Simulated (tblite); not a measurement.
## C4H10OSi: geometry relaxation (part 1 of 2)

C4H10OSi, SMILES [SiH3]OCC1CC1, computed with GFN2-xTB geometry optimisation, gas phase (tblite 0.8.0).

It belongs to a series of runs on one base structure; here: constitutional isomer.

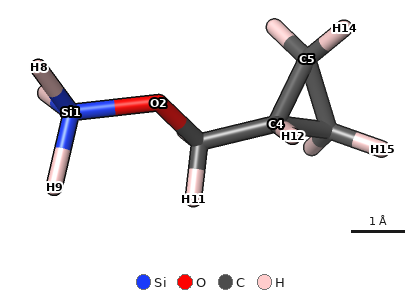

Figure 1. The structure as given in the input (stick view, seen at a tilt; atoms are numbered from 1 in the order of the input).

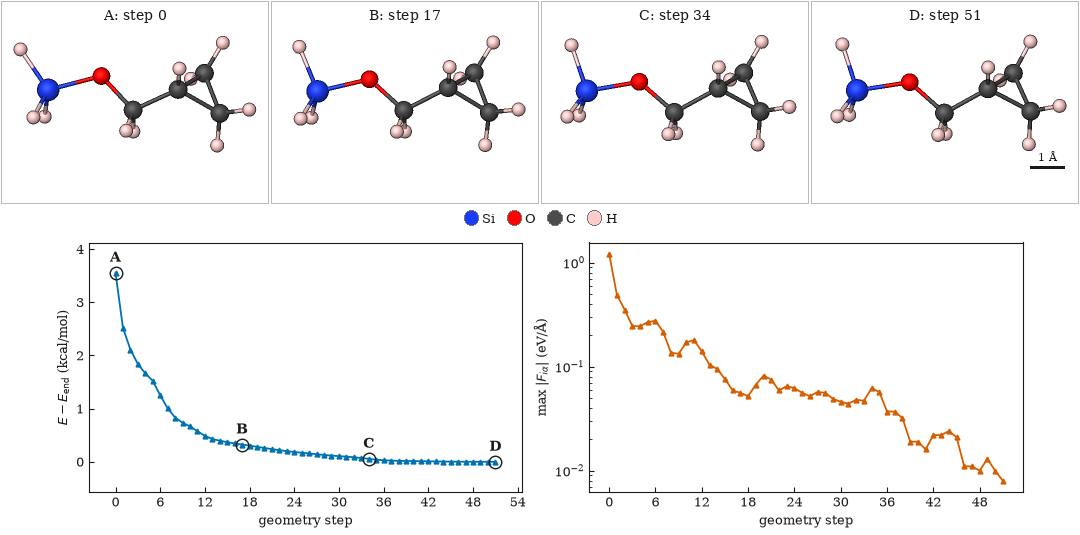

Figure 2. Frames of the relaxation (ball-and-stick view, seen at a tilt) above the curves, on which the letters mark them (steps are counted from 0).

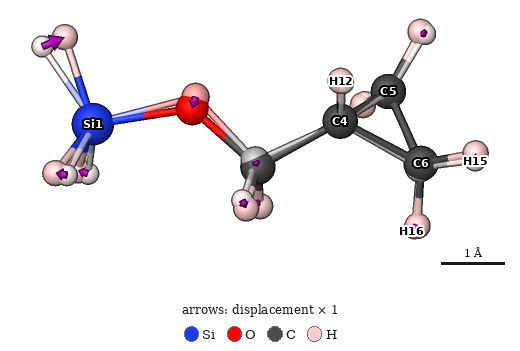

Figure 3. Start (faint) and end (solid) with the displacements as pink arrows, at true length (ball-and-stick view, seen at a tilt). The two geometries are laid on each other by the best rigid fit. The largest move after the best rigid fit is that of H8, 0.39 Å. By element the largest moves are H 0.39 Å, O 0.20 Å, C 0.10 Å, Si 0.03 Å. Distances before and after: Si1–O2 1.669 → 1.617 Å, Si1–H8 1.477 → 1.452 Å, Si1–H7 1.487 → 1.468 Å, Si1–H9 1.481 → 1.468 Å. Among the angles that change: Si1–O2–C3 118.8° → 129.7°, O2–Si1–H8 110.2° → 99.2°, H8–Si1–H9 109.9° → 113.7°. The energy falls by 3.56 kcal/mol in 51 geometry steps. Largest force component: 1.2 eV/Å at the start, 0.008 eV/Å at the end. (Atoms are counted from 1 in the order of the input.)

The input and output of the run follow.

### The input
```
{"job": {"kind": "relax", "xc": "GFN2-xTB", "basis": "xTB"}, "charge": 0, "multiplicity": 1}
Si     2.593000    -1.014300    -0.809000
O      1.241200    -0.681600     0.111700
C      0.420900     0.394700    -0.258100
C     -0.723000     0.481800     0.705600
C     -1.935500    -0.407800     0.556100
C     -2.049400     1.074800     0.308500
H      2.152400    -1.314400    -2.197100
H      3.328600    -2.160900    -0.237300
H      3.465100     0.182300    -0.831400
H      0.028600     0.249100    -1.277100
H      0.967500     1.340400    -0.226600
H     -0.373500     0.654800     1.724800
H     -1.984000    -1.066500    -0.298800
H     -2.380700    -0.816200     1.443200
H     -2.579800     1.676600     1.048900
H     -2.179000     1.416100    -0.697500
```

The first line tells a small driver script what to run in tblite; the rest is the geometry in Å.

Run as:
```bash
OMP_NUM_THREADS=1 python <driver script> task.json out
```

### Output
```
step      E/eV     max force
  0    -530.09202    1.477
  1    -530.13699    0.667
  2    -530.15465    0.408
  3    -530.16642    0.331
  4    -530.17407    0.313
  5    -530.18019    0.290
  6    -530.19195    0.314
  7    -530.20257    0.299
  8    -530.21007    0.193
  9    -530.21431    0.149
 10    -530.21736    0.189
 11    -530.22121    0.197
 12    -530.22500    0.157
 13    -530.22755    0.108
 14    -530.22900    0.109
 15    -530.23015    0.089
 16    -530.23119    0.066
 17    -530.23212    0.062
 18    -530.23302    0.068
 19    -530.23397    0.081
 20    -530.23493    0.090
 21    -530.23585    0.078
 22    -530.23670    0.069
 23    -530.23748    0.069
 24    -530.23818    0.067
 25    -530.23880    0.069
 26    -530.23941    0.063
 27    -530.24003    0.062
 28    -530.24062    0.063
 29    -530.24112    0.054
 30    -530.24155    0.050
 31    -530.24198    0.050
 32    -530.24248    0.059
 33    -530.24310    0.067
 34    -530.24380    0.074
 35    -530.24446    0.064
 36    -530.24495    0.057
 37    -530.24524    0.039
 38    -530.24540    0.036
 39    -530.24552    0.024
 40    -530.24562    0.029
 41    -530.24570    0.024
 42    -530.24579    0.026
 43    -530.24588    0.027
 44    -530.24598    0.027
 45    -530.24606    0.025
 46    -530.24610    0.016
 47    -530.24613    0.012
 48    -530.24615    0.014
 49    -530.24617    0.013
 50    -530.24619    0.010
 51    -530.24621    0.009
```

### Trajectory as extended XYZ (Å, eV, eV/Å), 30 of the 52 frames kept, from step=0 to step=51
```
16
Properties=species:S:1:pos:R:3:forces:R:3 step=0 energy=-530.09202
Si    2.5930   -1.0143   -0.8090   -0.3700  -0.0140   0.2460
O     1.2412   -0.6816    0.1117    1.2140  -0.1690  -0.8240
C     0.4209    0.3947   -0.2581   -0.4820  -0.1180  -0.0740
C    -0.7230    0.4818    0.7056   -0.5710  -0.1490   0.4780
C    -1.9355   -0.4078    0.5561    0.2750   0.4930  -0.2460
C    -2.0494    1.0748    0.3085    0.0650  -0.2330   0.6890
H     2.1524   -1.3144   -2.1971    0.1050   0.0880   0.3080
H     3.3286   -2.1609   -0.2373   -0.4900   0.3570   0.0420
H     3.4651    0.1823   -0.8314   -0.1670  -0.1760  -0.0180
H     0.0286    0.2491   -1.2771    0.1480   0.0180   0.0670
H     0.9675    1.3404   -0.2266    0.2460   0.0420  -0.1050
H    -0.3735    0.6548    1.7248   -0.1700   0.0010  -0.1870
H    -1.9840   -1.0665   -0.2988    0.0470   0.0330   0.0260
H    -2.3807   -0.8162    1.4432   -0.0620  -0.0550   0.1460
H    -2.5798    1.6766    1.0489    0.2040  -0.1940  -0.2760
H    -2.1790    1.4161   -0.6975    0.0080   0.0770  -0.2740
16
Properties=species:S:1:pos:R:3:forces:R:3 step=2 energy=-530.15465
Si    2.5871   -1.0149   -0.8059    0.2820   0.0180  -0.2760
O     1.2716   -0.6819    0.0873   -0.0830   0.2620  -0.1640
C     0.4097    0.3915   -0.2569    0.1160  -0.0230   0.0700
C    -0.7318    0.4768    0.7181    0.0120  -0.1270  -0.0600
C    -1.9333   -0.4018    0.5538   -0.1030  -0.0340   0.0780
C    -2.0497    1.0731    0.3185    0.0810  -0.0770  -0.1390
H     2.1561   -1.3115   -2.1870    0.0770   0.0380   0.1150
H     3.3113   -2.1492   -0.2350   -0.3530   0.1430   0.1470
H     3.4594    0.1760   -0.8322   -0.0730  -0.1030  -0.0400
H     0.0326    0.2492   -1.2761    0.0160  -0.0170   0.0080
H     0.9738    1.3389   -0.2302    0.0040  -0.1650  -0.0630
H    -0.3788    0.6550    1.7216   -0.0600   0.0260   0.1880
H    -1.9819   -1.0644   -0.2977    0.0570   0.0510   0.0040
H    -2.3811   -0.8165    1.4443   -0.0200  -0.0040  -0.0090
H    -2.5751    1.6721    1.0429   -0.0280   0.0380   0.0530
H    -2.1775    1.4167   -0.7000    0.0740  -0.0250   0.0860
16
Properties=species:S:1:pos:R:3:forces:R:3 step=4 energy=-530.17407
Si    2.5975   -1.0125   -0.8185    0.0110   0.1150  -0.0790
O     1.2825   -0.6695    0.0678   -0.0600  -0.0140   0.0670
C     0.4099    0.3889   -0.2543    0.0620   0.0240  -0.0760
C    -0.7320    0.4683    0.7226    0.0490  -0.0150  -0.0260
C    -1.9382   -0.4030    0.5562    0.0160  -0.0030   0.0220
C    -2.0471    1.0704    0.3174    0.0620  -0.0510   0.0290
H     2.1618   -1.3086   -2.1785    0.0170  -0.0350  -0.2110
H     3.2839   -2.1377   -0.2239   -0.1740  -0.0920   0.2440
H     3.4544    0.1690   -0.8353    0.1410   0.1210  -0.0720
H     0.0349    0.2484   -1.2749   -0.0610  -0.0010  -0.0020
H     0.9769    1.3302   -0.2351   -0.0180   0.0140  -0.0160
H    -0.3854    0.6560    1.7294   -0.0560  -0.0140   0.1000
H    -1.9779   -1.0607   -0.2969    0.0210  -0.0210  -0.0350
H    -2.3830   -0.8171    1.4449   -0.0810  -0.0410   0.0510
H    -2.5735    1.6713    1.0420    0.0030   0.0180   0.0240
H    -2.1724    1.4157   -0.6972    0.0680  -0.0080  -0.0190
16
Properties=species:S:1:pos:R:3:forces:R:3 step=5 energy=-530.18019
Si    2.6015   -1.0090   -0.8250   -0.0880   0.0700   0.0330
O     1.2850   -0.6654    0.0623    0.0310  -0.1110   0.0720
C     0.4114    0.3885   -0.2552   -0.0180   0.0140  -0.0540
C    -0.7304    0.4650    0.7239    0.0220   0.0260   0.0370
C    -1.9399   -0.4040    0.5576    0.0690  -0.0110   0.0000
C    -2.0450    1.0687    0.3176    0.0320  -0.0040   0.0760
H     2.1643   -1.3084   -2.1803    0.0110  -0.0450  -0.2680
H     3.2700   -2.1357   -0.2142   -0.1500  -0.0950   0.2290
H     3.4559    0.1692   -0.8381    0.1930   0.1760  -0.0810
H     0.0344    0.2482   -1.2745   -0.0800   0.0040  -0.0230
H     0.9776    1.3274   -0.2372   -0.0040   0.0990  -0.0080
H    -0.3892    0.6561    1.7344   -0.0480  -0.0370   0.0140
H    -1.9759   -1.0598   -0.2974    0.0050  -0.0310  -0.0200
H    -2.3856   -0.8183    1.4462   -0.0740  -0.0350   0.0320
H    -2.5729    1.6713    1.0422    0.0340  -0.0090  -0.0090
H    -2.1689    1.4151   -0.6966    0.0640  -0.0110  -0.0290
16
Properties=species:S:1:pos:R:3:forces:R:3 step=7 energy=-530.20257
Si    2.6134   -0.9934   -0.8483   -0.1660  -0.1260   0.2150
O     1.2970   -0.6554    0.0440    0.1210  -0.1970   0.0290
C     0.4149    0.3873   -0.2592   -0.1630   0.0010   0.0780
C    -0.7234    0.4537    0.7323   -0.0990   0.0980   0.1120
C    -1.9415   -0.4102    0.5639    0.1560   0.0090  -0.0260
C    -2.0351    1.0629    0.3215   -0.0310   0.0500   0.0830
H     2.1762   -1.3100   -2.2046    0.0700  -0.0130  -0.1800
H     3.2013   -2.1309   -0.1608   -0.1040   0.0450   0.0560
H     3.4749    0.1816   -0.8554    0.1770   0.1130  -0.0980
H     0.0263    0.2472   -1.2748   -0.0960   0.0110  -0.0040
H     0.9801    1.3237   -0.2466   -0.0320   0.2160   0.0110
H    -0.4067    0.6531    1.7539    0.0560  -0.0900  -0.1780
H    -1.9679   -1.0579   -0.2992   -0.0380  -0.0490   0.0510
H    -2.3996   -0.8244    1.4512    0.0180   0.0120  -0.1020
H    -2.5672    1.6707    1.0422    0.0820  -0.0480  -0.0490
H    -2.1503    1.4111   -0.6942    0.0480  -0.0330   0.0020
16
Properties=species:S:1:pos:R:3:forces:R:3 step=9 energy=-530.21431
Si    2.6146   -0.9906   -0.8528   -0.0260  -0.0230   0.0230
O     1.3012   -0.6572    0.0396   -0.0700   0.0290  -0.0110
C     0.4122    0.3877   -0.2578   -0.0310   0.0280   0.0510
C    -0.7229    0.4527    0.7384   -0.0090   0.0280  -0.0150
C    -1.9359   -0.4133    0.5661    0.0230   0.0090  -0.0330
C    -2.0310    1.0612    0.3251   -0.0240   0.0020  -0.0210
H     2.1867   -1.3112   -2.2255    0.1330   0.0370   0.0560
H     3.1625   -2.1274   -0.1307   -0.0460   0.0560  -0.0050
H     3.4929    0.1918   -0.8697   -0.0040  -0.1260  -0.0800
H     0.0168    0.2473   -1.2738   -0.0480   0.0120   0.0850
H     0.9773    1.3310   -0.2504   -0.1050   0.0450   0.0210
H    -0.4111    0.6472    1.7573    0.1260  -0.0530  -0.0470
H    -1.9657   -1.0599   -0.2977   -0.0160  -0.0420   0.0440
H    -2.4055   -0.8270    1.4482    0.0550   0.0170  -0.0910
H    -2.5616    1.6693    1.0416    0.0150   0.0010   0.0140
H    -2.1381    1.4073   -0.6925    0.0290  -0.0200   0.0100
16
Properties=species:S:1:pos:R:3:forces:R:3 step=11 energy=-530.22121
Si    2.6111   -0.9911   -0.8512    0.0310   0.0760  -0.0760
O     1.2977   -0.6573    0.0382   -0.1160   0.1450  -0.0150
C     0.4077    0.3905   -0.2537    0.0540   0.0430  -0.0520
C    -0.7239    0.4553    0.7405    0.0600  -0.0460  -0.0440
C    -1.9305   -0.4135    0.5641   -0.0760  -0.0030  -0.0270
C    -2.0308    1.0607    0.3261    0.0230  -0.0140  -0.0380
H     2.2025   -1.3092   -2.2327    0.1100   0.0300   0.1020
H     3.1418   -2.1225   -0.1166    0.0020  -0.0130   0.0210
H     3.5025    0.1874   -0.8833   -0.0670  -0.1800  -0.0430
H     0.0076    0.2485   -1.2668   -0.0330   0.0150   0.0450
H     0.9672    1.3397   -0.2499   -0.0840  -0.0430   0.0240
H    -0.4022    0.6397    1.7544    0.1000  -0.0080   0.0830
H    -1.9662   -1.0649   -0.2939    0.0220  -0.0350  -0.0360
H    -2.4041   -0.8270    1.4399    0.0170  -0.0150   0.0390
H    -2.5577    1.6687    1.0423   -0.0470   0.0280   0.0400
H    -2.1302    1.4041   -0.6916    0.0040   0.0200  -0.0250
16
Properties=species:S:1:pos:R:3:forces:R:3 step=12 energy=-530.22500
Si    2.6093   -0.9895   -0.8521    0.0290   0.0560  -0.0430
O     1.2950   -0.6538    0.0349   -0.0700   0.1400  -0.0090
C     0.4053    0.3932   -0.2522    0.0430   0.0420  -0.0850
C    -0.7234    0.4553    0.7421    0.0530  -0.0650  -0.0160
C    -1.9286   -0.4137    0.5622   -0.0860  -0.0150  -0.0100
C    -2.0300    1.0601    0.3265    0.0420  -0.0030  -0.0180
H     2.2161   -1.3071   -2.2351    0.0720   0.0080   0.0640
H     3.1254   -2.1186   -0.1055    0.0230  -0.0320   0.0200
H     3.5074    0.1801   -0.8938   -0.0470  -0.1350  -0.0180
H     0.0007    0.2496   -1.2612   -0.0390   0.0190  -0.0250
H     0.9590    1.3445   -0.2495   -0.0420  -0.0290   0.0190
H    -0.3947    0.6344    1.7545    0.0600   0.0040   0.0990
H    -1.9657   -1.0690   -0.2922    0.0370  -0.0210  -0.0720
H    -2.4031   -0.8275    1.4355   -0.0070  -0.0290   0.0990
H    -2.5557    1.6685    1.0433   -0.0600   0.0200   0.0250
H    -2.1244    1.4024   -0.6916   -0.0080   0.0420  -0.0310
16
Properties=species:S:1:pos:R:3:forces:R:3 step=14 energy=-530.22900
Si    2.6080   -0.9869   -0.8535   -0.0130  -0.0450   0.0530
O     1.2926   -0.6442    0.0288    0.0370   0.0440  -0.0030
C     0.4026    0.3976   -0.2539   -0.0440   0.0240  -0.0490
C    -0.7216    0.4520    0.7449   -0.0120  -0.0310   0.0300
C    -1.9300   -0.4150    0.5602   -0.0170  -0.0220   0.0200
C    -2.0272    1.0598    0.3270    0.0190   0.0060   0.0250
H     2.2340   -1.3047   -2.2354    0.0160  -0.0310  -0.0260
H     3.1064   -2.1146   -0.0919    0.0330  -0.0300   0.0070
H     3.5115    0.1672   -0.9060    0.0400  -0.0070   0.0070
H    -0.0088    0.2519   -1.2578   -0.0420   0.0320  -0.0950
H     0.9495    1.3494   -0.2488    0.0060   0.0480  -0.0040
H    -0.3851    0.6286    1.7583   -0.0050  -0.0130   0.0150
H    -1.9632   -1.0736   -0.2935    0.0280   0.0200  -0.0390
H    -2.4025   -0.8294    1.4353   -0.0090  -0.0160   0.0680
H    -2.5558    1.6684    1.0444   -0.0320  -0.0170  -0.0230
H    -2.1180    1.4026   -0.6925   -0.0040   0.0400   0.0130
16
Properties=species:S:1:pos:R:3:forces:R:3 step=16 energy=-530.23119
Si    2.6073   -0.9885   -0.8513    0.0010  -0.0490   0.0210
O     1.2925   -0.6355    0.0261    0.0380  -0.0010  -0.0220
C     0.3989    0.4016   -0.2584   -0.0490   0.0120   0.0050
C    -0.7212    0.4481    0.7474   -0.0330   0.0210   0.0070
C    -1.9323   -0.4172    0.5608    0.0370  -0.0010   0.0220
C    -2.0248    1.0597    0.3285   -0.0370  -0.0170   0.0280
H     2.2436   -1.3059   -2.2364   -0.0010  -0.0420  -0.0160
H     3.1013   -2.1155   -0.0856    0.0260  -0.0270   0.0080
H     3.5157    0.1596   -0.9108    0.0590   0.0170   0.0210
H    -0.0160    0.2555   -1.2628   -0.0070   0.0400  -0.0350
H     0.9448    1.3544   -0.2487   -0.0210   0.0450  -0.0310
H    -0.3806    0.6249    1.7615   -0.0290  -0.0300  -0.0510
H    -1.9599   -1.0740   -0.2969    0.0030   0.0430   0.0340
H    -2.4026   -0.8314    1.4401    0.0100   0.0060  -0.0260
H    -2.5587    1.6673    1.0437   -0.0090  -0.0270  -0.0210
H    -2.1156    1.4057   -0.6916    0.0110   0.0100   0.0560
16
Properties=species:S:1:pos:R:3:forces:R:3 step=18 energy=-530.23302
Si    2.6072   -0.9928   -0.8482    0.0470   0.0110  -0.0420
O     1.2929   -0.6273    0.0234   -0.0090   0.0090  -0.0480
C     0.3933    0.4066   -0.2627    0.0230   0.0090   0.0090
C    -0.7225    0.4467    0.7490    0.0040   0.0380  -0.0380
C    -1.9320   -0.4191    0.5625    0.0220   0.0140   0.0020
C    -2.0253    1.0583    0.3314   -0.0490  -0.0180   0.0090
H     2.2523   -1.3102   -2.2381   -0.0060  -0.0430   0.0280
H     3.1004   -2.1191   -0.0800    0.0080  -0.0150   0.0080
H     3.5234    0.1531   -0.9134    0.0250  -0.0250   0.0320
H    -0.0231    0.2617   -1.2691    0.0270   0.0320   0.0410
H     0.9379    1.3621   -0.2506   -0.0520   0.0020  -0.0430
H    -0.3776    0.6195    1.7612   -0.0220  -0.0160  -0.0230
H    -1.9571   -1.0719   -0.2977   -0.0140   0.0160   0.0380
H    -2.4018   -0.8329    1.4426    0.0120   0.0010  -0.0480
H    -2.5626    1.6649    1.0425   -0.0240  -0.0050   0.0370
H    -2.1130    1.4092   -0.6870    0.0070  -0.0100   0.0370
16
Properties=species:S:1:pos:R:3:forces:R:3 step=19 energy=-530.23397
Si    2.6082   -0.9950   -0.8474    0.0560   0.0320  -0.0490
O     1.2932   -0.6228    0.0204   -0.0240   0.0120  -0.0520
C     0.3906    0.4095   -0.2647    0.0540   0.0090  -0.0030
C    -0.7234    0.4470    0.7490    0.0230   0.0310  -0.0430
C    -1.9310   -0.4196    0.5635    0.0000   0.0150  -0.0120
C    -2.0270    1.0571    0.3334   -0.0310   0.0000   0.0030
H     2.2568   -1.3137   -2.2384   -0.0080  -0.0440   0.0380
H     3.1001   -2.1213   -0.0768   -0.0050  -0.0010   0.0030
H     3.5285    0.1490   -0.9139    0.0130  -0.0400   0.0350
H    -0.0262    0.2661   -1.2714    0.0300   0.0200   0.0540
H     0.9328    1.3666   -0.2528   -0.0470  -0.0050  -0.0390
H    -0.3767    0.6160    1.7601   -0.0100   0.0000   0.0080
H    -1.9559   -1.0703   -0.2970   -0.0180  -0.0130   0.0110
H    -2.4010   -0.8337    1.4426    0.0080  -0.0110  -0.0290
H    -2.5653    1.6633    1.0427   -0.0350   0.0070   0.0670
H    -2.1113    1.4109   -0.6835   -0.0070  -0.0130   0.0070
16
Properties=species:S:1:pos:R:3:forces:R:3 step=21 energy=-530.23585
Si    2.6130   -0.9981   -0.8479    0.0180   0.0250  -0.0080
O     1.2946   -0.6134    0.0102   -0.0100  -0.0030  -0.0250
C     0.3874    0.4157   -0.2689    0.0430   0.0130  -0.0150
C    -0.7241    0.4489    0.7478    0.0210  -0.0010  -0.0030
C    -1.9292   -0.4201    0.5646   -0.0270   0.0060  -0.0330
C    -2.0317    1.0554    0.3383    0.0220   0.0440   0.0070
H     2.2657   -1.3237   -2.2370   -0.0080  -0.0460   0.0170
H     3.0972   -2.1249   -0.0695   -0.0230   0.0270  -0.0120
H     3.5400    0.1388   -0.9131    0.0250  -0.0230   0.0300
H    -0.0311    0.2757   -1.2739    0.0030  -0.0120   0.0110
H     0.9209    1.3761   -0.2598    0.0110   0.0260  -0.0150
H    -0.3758    0.6092    1.7586    0.0110   0.0280   0.0390
H    -1.9546   -1.0681   -0.2956   -0.0230  -0.0520  -0.0440
H    -2.3991   -0.8361    1.4414    0.0050  -0.0260   0.0130
H    -2.5724    1.6601    1.0470   -0.0230   0.0010   0.0750
H    -2.1085    1.4135   -0.6764   -0.0450  -0.0070  -0.0370
```

Time and hardware: the GFN2-xTB geometry optimisation behind this (16 atoms in its input) took 0.22 s (wall time) on one thread of Arm Neoverse V2, with a peak memory of 0.18 GiB. The host was shared, so the time is rough.
